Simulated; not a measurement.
**SiH$_{5}$BrO: geometry relaxation (part 2 of 2)**

The same run, continued: SiH$_{5}$BrO; RKS r2SCANh-D4/def2-SVP. The input holds or restrains some coordinates. It belongs to a series of runs on one base structure; here: pulled along the bonds that form and break, towards end B.

Geometry of the input (Å):
```
Si 0.0000  0.0000  0.0000
H  0.0000  0.0000  1.8100
O  1.5842  0.0000  -0.5594
H  1.9006  -0.9521  -0.6761
H  -0.6877  1.1914  -0.4862
H  -0.6877  -1.1914  -0.4862
Br 1.3688  2.0643  0.8230
H  0.5179  0.7810  1.9196
```

### Trajectory as extended XYZ, continued
```
8
Properties=species:S:1:pos:R:3:forces:R:3 step=4 energy=-80036.98242
Si    0.2245    0.3467   -0.2732    0.7399  -0.1677  -0.2760
H    -0.0834   -0.1260    2.3322   -2.0403  -2.9808   0.3889
O     1.7264   -0.1599   -0.7643   -0.2709  -0.1217  -0.4017
H     1.9061   -1.0994   -0.7348   -0.1589  -0.4566  -0.2805
H    -0.8340    1.2692   -0.6543   -0.5738   0.0208  -0.8920
H    -0.5696   -1.0366   -0.3411    0.7278   0.9827   1.0014
Br    1.3226    2.2655    0.5065   -0.3357  -0.0614   0.6640
H     0.3036    0.4338    2.2736    1.9119   2.7846  -0.2041
8
Properties=species:S:1:pos:R:3:forces:R:3 step=5 energy=-80037.52769
Si    0.2791    0.3913   -0.2862   -0.5938   0.3809  -0.0451
H    -0.1093   -0.1666    2.3133   -1.3379  -1.9918   0.1276
O     1.7079   -0.1791   -0.8309    0.6680  -0.3882  -0.7011
H     1.8605   -1.1287   -0.7726   -0.2217   0.0255  -0.2269
H    -0.8533    1.2328   -0.7707    0.2021  -0.1675  -0.6976
H    -0.4860   -0.9539   -0.1859    0.4146   0.6324   0.9605
Br    1.3099    2.2819    0.5664   -0.3705  -0.3258   0.4526
H     0.2873    0.4155    2.3113    1.2392   1.8346   0.1300
8
Properties=species:S:1:pos:R:3:forces:R:3 step=6 energy=-80037.99249
Si    0.3055    0.4129   -0.3097   -0.7528   0.6327   0.0482
H    -0.1208   -0.1912    2.2595   -0.4902  -0.7810   0.0586
O     1.6998   -0.1936   -0.9077    0.5409  -0.1614  -0.7463
H     1.8335   -1.1432   -0.8300   -0.1650   0.0088  -0.1536
H    -0.8372    1.2108   -0.9020    0.6082  -0.3544  -0.5085
H    -0.4333   -0.8880   -0.0101    0.2648   0.5393   0.7704
Br    1.2770    2.2710    0.6433   -0.4009  -0.5000   0.2162
H     0.2716    0.4144    2.4015    0.3951   0.6160   0.3150
8
Properties=species:S:1:pos:R:3:forces:R:3 step=7 energy=-80038.35835
Si    0.3139    0.4349   -0.3285   -0.1376   0.3086   0.0321
H    -0.1261   -0.1974    2.2262   -0.4085  -0.6510   0.0715
O     1.6841   -0.1995   -0.9990   -0.0139  -0.1491  -0.4414
H     1.8203   -1.1483   -0.8745   -0.1496   0.2581  -0.1157
H    -0.7888    1.1742   -1.0334    0.5256  -0.2723  -0.3981
H    -0.4034   -0.8123    0.1674    0.2908   0.6280   0.4301
Br    1.2383    2.2581    0.7171   -0.4314  -0.6129  -0.0185
H     0.2577    0.3835    2.4693    0.3246   0.4905   0.4401
8
Properties=species:S:1:pos:R:3:forces:R:3 step=8 energy=-80038.64096
Si    0.3181    0.4485   -0.3461    0.0043   0.7403  -0.1724
H    -0.0850   -0.2261    2.2100   -0.5422  -0.8969  -0.0817
O     1.6448   -0.2143   -1.0737   -0.1047  -0.1195  -0.2118
H     1.7894   -1.1466   -0.8774    0.0192   0.1085  -0.0715
H    -0.6999    1.1337   -1.1995    0.3585  -0.2088  -0.1825
H    -0.3953   -0.6831    0.3198    0.1360   0.3019   0.2110
Br    1.1542    2.2568    0.7828   -0.3654  -0.6583  -0.2085
H     0.2699    0.3243    2.5288    0.4942   0.7328   0.7174
8
Properties=species:S:1:pos:R:3:forces:R:3 step=9 energy=-80038.79520
Si    0.3012    0.4624   -0.3919    0.2282   0.8748  -0.1417
H    -0.0219   -0.1987    2.1845   -0.2893  -0.5184   0.0574
O     1.5923   -0.2321   -1.1566   -0.0895  -0.4226   0.0876
H     1.7848   -1.1344   -0.8629    0.0816   0.3249  -0.1209
H    -0.6245    1.0884   -1.3761    0.1690  -0.0540   0.0852
H    -0.4021   -0.5705    0.4089   -0.0074   0.1020   0.0054
Br    1.0734    2.2102    0.8737   -0.3125  -0.5600  -0.5673
H     0.2929    0.2679    2.6652    0.2201   0.2532   0.5943
8
Properties=species:S:1:pos:R:3:forces:R:3 step=10 energy=-80038.82931
Si    0.2451    0.4986   -0.4116    0.2586   0.7095  -0.1879
H     0.1265   -0.2712    2.1505   -0.7137  -1.1709  -0.6620
O     1.5256   -0.2906   -1.0911   -0.0814   0.0608  -0.0556
H     1.8009   -1.1175   -0.6927    0.1314  -0.0783   0.1231
H    -0.5305    1.1092   -1.5179    0.0278   0.0194   0.1110
H    -0.5568   -0.4444    0.3979   -0.1157   0.0493  -0.0006
Br    0.9466    2.2442    0.8843   -0.2234  -0.4358  -0.5748
H     0.4388    0.1649    2.6253    0.7164   0.8460   1.2468
8
Properties=species:S:1:pos:R:3:forces:R:3 step=11 energy=-80038.86373
Si    0.1937    0.5103   -0.4371    0.1716   0.6629  -0.1061
H     0.2563   -0.3450    2.1118   -0.7893  -1.3476  -0.8719
O     1.4735   -0.3464   -1.0420    0.2702  -0.8537   0.7019
H     1.8482   -1.0882   -0.5129   -0.4363   0.9609  -0.5510
H    -0.4750    1.1544   -1.5998    0.0738  -0.1337   0.1494
H    -0.7225   -0.3436    0.3692    0.0478   0.0972  -0.1249
Br    0.8608    2.2596    0.8720   -0.1589  -0.3766  -0.5309
H     0.5612    0.0921    2.5835    0.8211   0.9907   1.3334
8
Properties=species:S:1:pos:R:3:forces:R:3 step=12 energy=-80038.91895
Si    0.1602    0.5357   -0.4383    0.1602   0.6478   0.0134
H     0.4010   -0.4631    2.0405   -0.5271  -1.4685  -0.7287
O     1.4501   -0.3649   -0.9429    0.0532  -0.4219   0.4216
H     1.7946   -1.0516   -0.3465   -0.1562   0.4576  -0.3018
H    -0.4336    1.1467   -1.6501    0.0345  -0.0572   0.0598
H    -0.8167   -0.2637    0.3469    0.0179   0.0691  -0.0950
Br    0.8110    2.2972    0.8610   -0.1859  -0.3440  -0.4879
H     0.6295    0.0568    2.4741    0.6032   1.1170   1.1186
8
Properties=species:S:1:pos:R:3:forces:R:3 step=13 energy=-80038.96727
Si    0.1192    0.5546   -0.4297    0.2890   0.5673   0.0454
H     0.4854   -0.5587    1.9730   -0.5934  -1.5227  -0.5811
O     1.3993   -0.4068   -0.8399   -0.0924  -0.0480   0.1875
H     1.7909   -0.9853   -0.1748   -0.0623   0.1563  -0.0643
H    -0.3798    1.1278   -1.6957    0.0005   0.0038  -0.0049
H    -0.9340   -0.1673    0.3208   -0.0329   0.0122  -0.0109
Br    0.7585    2.3307    0.8595   -0.1885  -0.3566  -0.4748
H     0.7565   -0.0018    2.3315    0.6800   1.1877   0.9030
8
Properties=species:S:1:pos:R:3:forces:R:3 step=14 energy=-80039.01280
Si    0.0863    0.5746   -0.4228    0.2974   0.3890   0.0773
H     0.5587   -0.6771    1.9058   -0.3847  -1.1029  -0.1798
O     1.3545   -0.4457   -0.7374    0.0005  -0.0645   0.4453
H     1.7933   -0.9074   -0.0022   -0.3107   0.3404  -0.4009
H    -0.3432    1.1083   -1.7389    0.0362  -0.0604   0.1149
H    -1.0236   -0.0699    0.3309    0.0551   0.0551  -0.1188
Br    0.7234    2.3719    0.8408   -0.1653  -0.3905  -0.4438
H     0.8467   -0.0615    2.1684    0.4713   0.8337   0.5058
8
Properties=species:S:1:pos:R:3:forces:R:3 step=15 energy=-80038.98916
Si    0.0740    0.5659   -0.4216   -0.0613   0.8917  -0.0821
H     0.6991   -0.6804    1.8561   -0.3322  -1.6281  -0.5009
O     1.3177   -0.4642   -0.7157    0.1455  -0.1345   0.1350
H     1.7185   -0.8714    0.0578    0.1095  -0.0628  -0.0451
H    -0.3009    1.1044   -1.7470   -0.0403   0.0168   0.0415
H    -1.0766   -0.0510    0.2742   -0.0191  -0.0378   0.0649
Br    0.7159    2.3511    0.8574   -0.1806  -0.3699  -0.4393
H     0.8483   -0.0612    2.1835    0.3784   1.3246   0.8260
8
Properties=species:S:1:pos:R:3:forces:R:3 step=16 energy=-80038.98593 accepted=F
Si    0.0768    0.5741   -0.4347    0.2828   0.4173   0.4853
H     0.5827   -0.6880    1.8630   -0.5674  -1.5725  -0.3639
O     1.3365   -0.4609   -0.6858   -0.0855   0.0983  -0.2396
H     1.7994   -0.8629    0.0549   -0.1002   0.0984   0.0118
H    -0.3602    1.1080   -1.7389    0.0793  -0.0482  -0.0613
H    -1.0342   -0.0555    0.3215   -0.0462   0.0507  -0.0919
Br    0.7454    2.3562    0.8382   -0.2048  -0.3327  -0.4756
H     0.8498   -0.0778    2.1264    0.6420   1.2888   0.7352
8
Properties=species:S:1:pos:R:3:forces:R:3 step=17 energy=-80038.99718
Si    0.0757    0.5667   -0.4215    0.0513   0.7384   0.0399
H     0.6422   -0.6822    1.8695   -0.4503  -1.5955  -0.4376
O     1.3240   -0.4629   -0.7147    0.0669  -0.0558   0.0588
H     1.7575   -0.8649    0.0437    0.0348  -0.0131  -0.0218
H    -0.3192    1.1015   -1.7411   -0.0162   0.0087   0.0114
H    -1.0652   -0.0530    0.2913   -0.0080  -0.0140   0.0273
Br    0.7288    2.3529    0.8507   -0.1866  -0.3685  -0.4441
H     0.8523   -0.0649    2.1668    0.5080   1.2999   0.7661
```

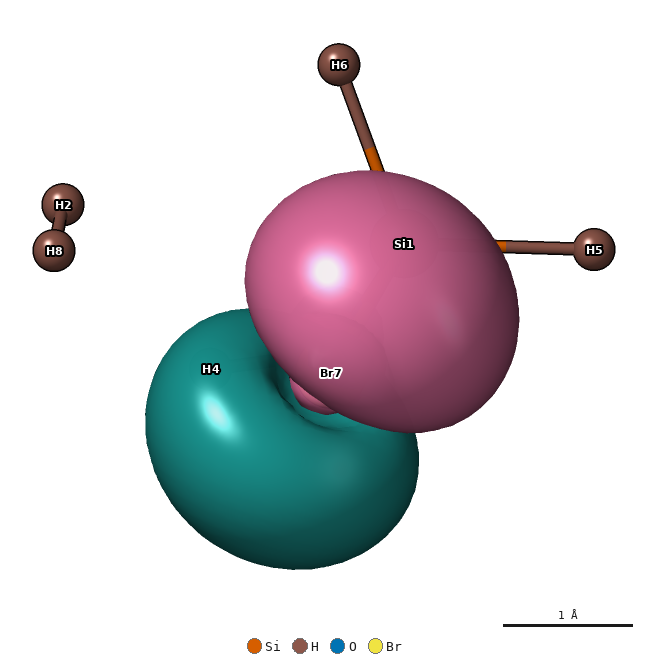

**Figure 1.** One frontier orbital at ±0.15 Å⁻³ᐟ² (teal and pink are the two phases), seen from the side. The HOMO−1, at −7.91 eV.

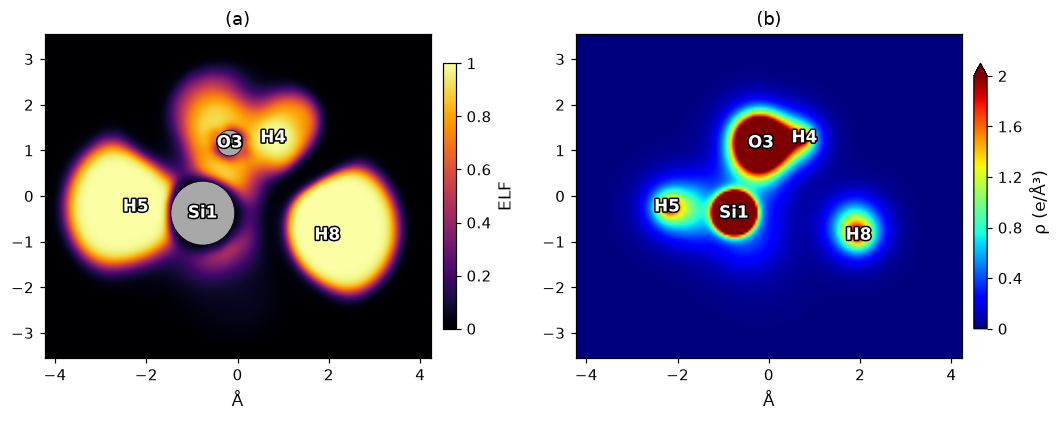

**Figure 2.** (a) electron localisation function; (b) total electron density on the plane of atoms Si1, O3 and H4. Grey discs, where drawn, cover atomic cores.

### Key numbers

- outcome: converged under the restraints of the input
- total energy: −80038.9972 eV
- mean-field energy: −80038.9592 eV
- largest force (length of the vector) at the end, held atoms and coordinates included: 1.715 eV/Å
- hardware: 2 threads of Arm Neoverse V1, 24 GiB of memory available, shared host
- wall time: 53 s (CPU time 1.7 min)
- peak memory: 0.2 GiB
